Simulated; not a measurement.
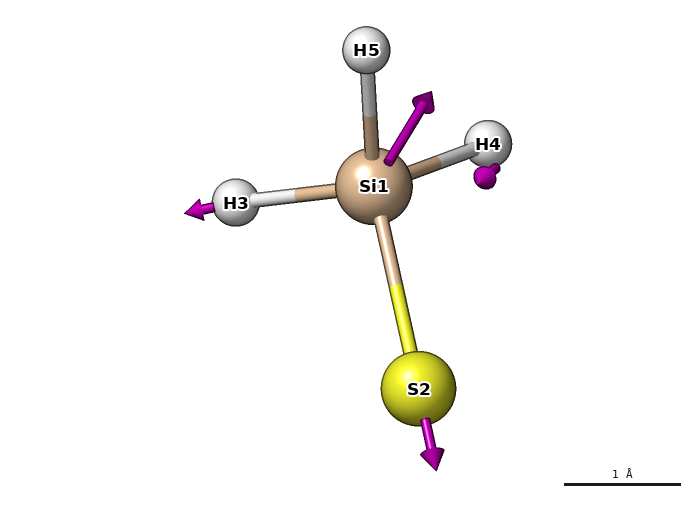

Arrows show the forces on the atoms, 0.4 Å of arrow for 1 eV/Å; forces under a tenth of the largest aren't drawn. State: neutral, doublet. Level of theory: PBE-D4/def2-TZVPP.

On which atom is the force largest, and how large is it?

Answer. On Si1: 2.32 eV/Å.

List the force components in the frame of the picture (x right, y up, z towards the viewer), in eV/Å.

```csv
atom,Fx,Fy,Fz
Si1,0.95,1.56,−1.43
S2,0.24,−1.13,0.45
H3,−0.67,−0.14,0.01
H4,−0.40,−0.36,1.01
H5,−0.12,0.07,−0.05
```

Time and hardware: the PBE-D4/def2-TZVPP run behind this (5 atoms in its input) took 11 s of wall time on 2 threads (processor not recorded). The program was a development build.
